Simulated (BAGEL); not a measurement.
# HF/cc-pVDZ (density fitting with qzvpp-jkfit) run of CH4F2Ge (SMILES F[CH2][GeH2][F])

What is the vertical ionisation energy of CH4F2Ge at HF/cc-pVDZ (density fitting with qzvpp-jkfit)? 

The results are computed with BAGEL 1.2.2.

### Step 1. The molecule

The species is CH4F2Ge (8 atoms), meant as a singlet with charge 0. As SMILES, `F[CH2][GeH2][F]`. The shape comes from GFN2-xTB, which is rough for such elements, and wasn't checked as a minimum. This is one conformer, not always the lowest.

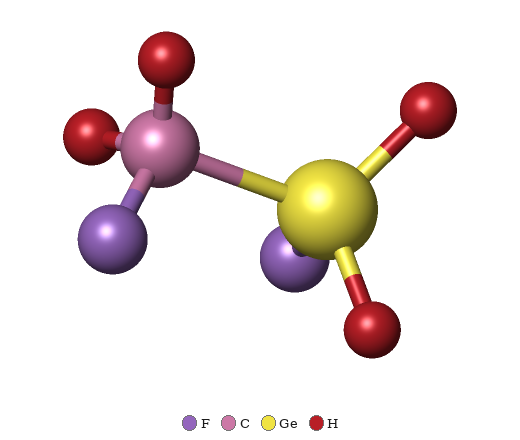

Viewed from a chosen angle; fluorine purple, carbon pink, germanium yellow, hydrogen red.

### Step 2. A single-point energy at HF/cc-pVDZ (density fitting with qzvpp-jkfit)

hf.json reads:

```json
{ "bagel" : [

{
  "title" : "molecule",
  "basis" : "cc-pvdz.json",
  "df_basis" : "qzvpp-jkfit",
  "angstrom" : true,
  "geometry" : [
    { "atom" : "F", "xyz" : [      -1.506390,       1.247670,       0.108630 ] },
    { "atom" : "C", "xyz" : [      -0.162690,       1.040910,      -0.102120 ] },
    { "atom" : "Ge", "xyz" : [       0.223870,      -0.887940,       0.245570 ] },
    { "atom" : "F", "xyz" : [       0.418160,      -1.574310,      -1.349680 ] },
    { "atom" : "H", "xyz" : [       0.372460,       1.721220,       0.562600 ] },
    { "atom" : "H", "xyz" : [       0.047660,       1.304340,      -1.141870 ] },
    { "atom" : "H", "xyz" : [       1.551580,      -1.206050,       0.878900 ] },
    { "atom" : "H", "xyz" : [      -0.944650,      -1.645850,       0.797990 ] }
  ]
},

{
  "title" : "hf"
},

{
  "title" : "print",
  "file" : "orbitals.molden",
  "orbitals" : true
}

]}
```

The basis set cc-pVDZ is read from a file made from the Basis Set Exchange's data (not shown).

Command:

```sh
$ BAGEL_NUM_THREADS=1 BAGEL hf.json > hf.out
```

Log:

```text
* using 1 threads per process

  ===============================================================
  ===============================================================

  *** Geometry ***

  { "atom" : "F", "xyz" : [     -2.846665,      2.357755,      0.205281 ] },
  { "atom" : "C", "xyz" : [     -0.307440,      1.967035,     -0.192979 ] },
  { "atom" : "Ge", "xyz" : [      0.423053,     -1.677963,      0.464060 ] },
  { "atom" : "F", "xyz" : [      0.790208,     -2.975015,     -2.550526 ] },
  { "atom" : "H", "xyz" : [      0.703847,      3.252634,      1.063160 ] },
  { "atom" : "H", "xyz" : [      0.090064,      2.464845,     -2.157822 ] },
  { "atom" : "H", "xyz" : [      2.932061,     -2.279104,      1.660880 ] },
  { "atom" : "H", "xyz" : [     -1.785130,     -3.110206,      1.507983 ] },

  Number of auxiliary basis functions:      567

  Since a DF basis is specified, we compute 2- and 3-index integrals:
    o Being stored without compression. Storage requirement is 0.036 GB

  Number of basis functions:       89
  Number of electrons      :       60

    * METHOD: MOLECULE                             0.30

  *** RHF ***

  === Nuclear Repulsion ===
   294.1856670841

      * DIIS with orbital gradients will be used.

  === RHF iteration (cc-pvdz.json) ===
      0      -2314.20477603          0.01395102           0.10
      1      -2314.34654783          0.00928317           0.09
      2      -2314.42525381          0.00113602           0.09
      3      -2314.42664429          0.00031942           0.09
      4      -2314.42673185          0.00006802           0.09
      5      -2314.42673736          0.00002403           0.09
      6      -2314.42673797          0.00001033           0.09
      7      -2314.42673812          0.00000297           0.09
      8      -2314.42673813          0.00000141           0.09
      9      -2314.42673813          0.00000031           0.09
     10      -2314.42673813          0.00000008           0.09
     11      -2314.42673813          0.00000004           0.09
     12      -2314.42673813          0.00000001           0.09
     13      -2314.42673813          0.00000000           0.09
    * SCF iteration converged.

    * Permanent dipole moment:
           (   -0.566131,    -0.433258,    -0.855778) a.u.

    * METHOD: HF                                   1.54

    * METHOD: PRINT                                0.01

  ===============================================================
```

Wall time 2 s (1 thread of Arm Neoverse V2, shared host); peak memory 0.15 GiB.

### Step 3. The doublet cation

calc.json reads:

```json
{ "bagel" : [

{
  "title" : "molecule",
  "basis" : "cc-pvdz.json",
  "df_basis" : "qzvpp-jkfit",
  "angstrom" : true,
  "geometry" : [
    { "atom" : "F", "xyz" : [      -1.506390,       1.247670,       0.108630 ] },
    { "atom" : "C", "xyz" : [      -0.162690,       1.040910,      -0.102120 ] },
    { "atom" : "Ge", "xyz" : [       0.223870,      -0.887940,       0.245570 ] },
    { "atom" : "F", "xyz" : [       0.418160,      -1.574310,      -1.349680 ] },
    { "atom" : "H", "xyz" : [       0.372460,       1.721220,       0.562600 ] },
    { "atom" : "H", "xyz" : [       0.047660,       1.304340,      -1.141870 ] },
    { "atom" : "H", "xyz" : [       1.551580,      -1.206050,       0.878900 ] },
    { "atom" : "H", "xyz" : [      -0.944650,      -1.645850,       0.797990 ] }
  ]
},

{
  "title" : "uhf",
  "charge" : 1,
  "nopen" : 1
},

{
  "title" : "print",
  "file" : "orbitals.molden",
  "orbitals" : true
}

]}
```

The basis set cc-pVDZ is read from a file made from the Basis Set Exchange's data (not shown).

Command:

```sh
$ BAGEL_NUM_THREADS=1 BAGEL calc.json > calc.out
```

Log:

```text
* using 1 threads per process

  ===============================================================
  ===============================================================

  *** Geometry ***

  { "atom" : "F", "xyz" : [     -2.846665,      2.357755,      0.205281 ] },
  { "atom" : "C", "xyz" : [     -0.307440,      1.967035,     -0.192979 ] },
  { "atom" : "Ge", "xyz" : [      0.423053,     -1.677963,      0.464060 ] },
  { "atom" : "F", "xyz" : [      0.790208,     -2.975015,     -2.550526 ] },
  { "atom" : "H", "xyz" : [      0.703847,      3.252634,      1.063160 ] },
  { "atom" : "H", "xyz" : [      0.090064,      2.464845,     -2.157822 ] },
  { "atom" : "H", "xyz" : [      2.932061,     -2.279104,      1.660880 ] },
  { "atom" : "H", "xyz" : [     -1.785130,     -3.110206,      1.507983 ] },

  Number of auxiliary basis functions:      567

  Since a DF basis is specified, we compute 2- and 3-index integrals:
    o Being stored without compression. Storage requirement is 0.036 GB

  Number of basis functions:       89
  Number of electrons      :       60

    * METHOD: MOLECULE                             0.30

  *** Open-shell HF ***

  === Nuclear Repulsion ===
   294.1856670841

      * DIIS with orbital gradients will be used.

  === UHF iteration (cc-pvdz.json) ===
      0      -2313.75264004          0.03222797           0.18
      1      -2313.88608539          0.02573783           0.18
      2      -2313.95310201          0.01718502           0.18
      3      -2314.02354304          0.00124952           0.18
      4      -2314.02442328          0.00048281           0.18
      5      -2314.02460274          0.00026476           0.18
      6      -2314.02468816          0.00013642           0.18
      7      -2314.02471629          0.00007160           0.18
      8      -2314.02472958          0.00004381           0.18
      9      -2314.02473650          0.00002997           0.18
     10      -2314.02473996          0.00001914           0.18
     11      -2314.02474140          0.00001004           0.18
     12      -2314.02474179          0.00000603           0.18
     13      -2314.02474188          0.00000438           0.18
     14      -2314.02474195          0.00000225           0.18
     15      -2314.02474196          0.00000121           0.18
     16      -2314.02474196          0.00000084           0.18
     17      -2314.02474196          0.00000064           0.18
     18      -2314.02474196          0.00000047           0.18
     19      -2314.02474197          0.00000034           0.18
     20      -2314.02474197          0.00000025           0.18
     21      -2314.02474197          0.00000019           0.18
     22      -2314.02474197          0.00000011           0.18
     23      -2314.02474197          0.00000006           0.18
     24      -2314.02474197          0.00000004           0.19
     25      -2314.02474197          0.00000002           0.18
     26      -2314.02474197          0.00000002           0.18
     27      -2314.02474197          0.00000001           0.18
    * SCF iteration converged.

    * S^2 (UHF) is 0.7626

    * Permanent dipole moment:
           (   -0.564499,    -1.464507,    -1.084500) a.u.

    * METHOD: UHF                                  5.31

    * METHOD: PRINT                                0.01

  ===============================================================
```

It took 6 s on 1 thread of Arm Neoverse V2, shared host; peak memory 0.15 GiB.

### Step 4. Summary of results

Level: HF/cc-pVDZ (density fitting with qzvpp-jkfit).

| quantity | value |
| --- | --- |
| singlet CH4F2Ge: total energy | -2314.42674 Eh |
| singlet CH4F2Ge: dipole moment | 2.83 D |
| singlet CH4F2Ge: HOMO energy | -12.22 eV |
| singlet CH4F2Ge: LUMO energy | 3.24 eV |
| singlet CH4F2Ge: HOMO–LUMO gap | 15.45 eV |
| doublet cation: total energy | -2314.02474 Eh |
| doublet cation: ⟨S²⟩ | 0.763 |
| vertical ionisation energy (to the doublet cation) | 10.939 eV |

**Reading.** Removing an electron at fixed nuclei costs 10.94 eV (252 kcal/mol). −ε(HOMO) before ionisation, 12.22 eV, is 1.28 eV above this ionisation energy.
